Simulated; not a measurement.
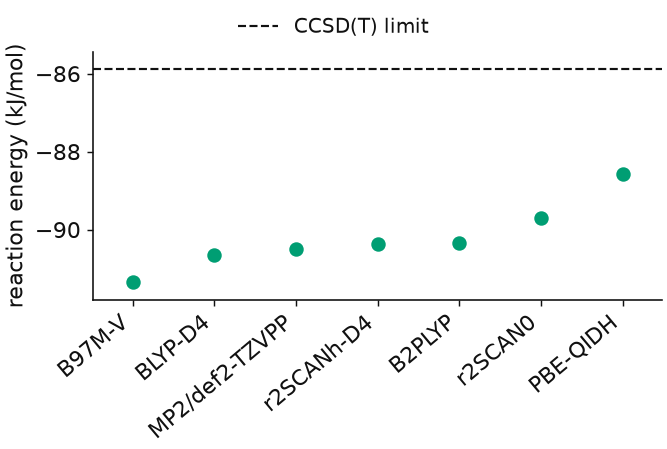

Electronic reaction energy of C₂H₇BSe (CB(C)[SeH]) + HCl (Cl) → CH₄BClSe (CB(Cl)[SeH]) + CH₄ (C) (SMILES in brackets) at several levels (functionals in def2-TZVPP unless a basis is named), isolated molecules at PBE0-D4 triple-zeta geometries, minima by their frequencies, no zero-point or thermal terms. The line is frozen-core CCSD(T) at the basis limit (MP2 extrapolated from triple and quadruple zeta, plus CCSD(T) less MP2 in a smaller set). B2PLYP and PBE-QIDH hold a correlation term that converges slowly with the basis, so part of the distance to the limit is basis error. No dispersion term is added to B2PLYP, r2SCAN0 and PBE-QIDH. The distance of MP2/def2-TZVPP to the limit includes basis error.

What do zero-point energy and temperature add?

Zero-point change 7.0 kJ/mol; at 298.15 K and 1 bar the CCSD(T) limit plus thermal terms gives an enthalpy of reaction of −79.6 and a free energy of −77.1 kJ/mol (harmonic PBE0-D4 modes, ideal gas).

Give the values.

| level | kJ/mol | less CCSD(T) limit |
| --- | --- | --- |
| B97M-V | −91.3 | −5.5 |
| BLYP-D4 | −90.7 | −4.8 |
| MP2/def2-TZVPP | −90.5 | −4.6 |
| r2SCANh-D4 | −90.4 | −4.5 |
| B2PLYP | −90.3 | −4.5 |
| r2SCAN0 | −89.7 | −3.8 |
| PBE-QIDH | −88.6 | −2.7 |
| CCSD(T) limit | −85.9 | 0.0 |

Known limits of this run: no scalar relativity up to krypton; outer-core shells are correlated without core-valence functions, which makes the correlated values less sure.
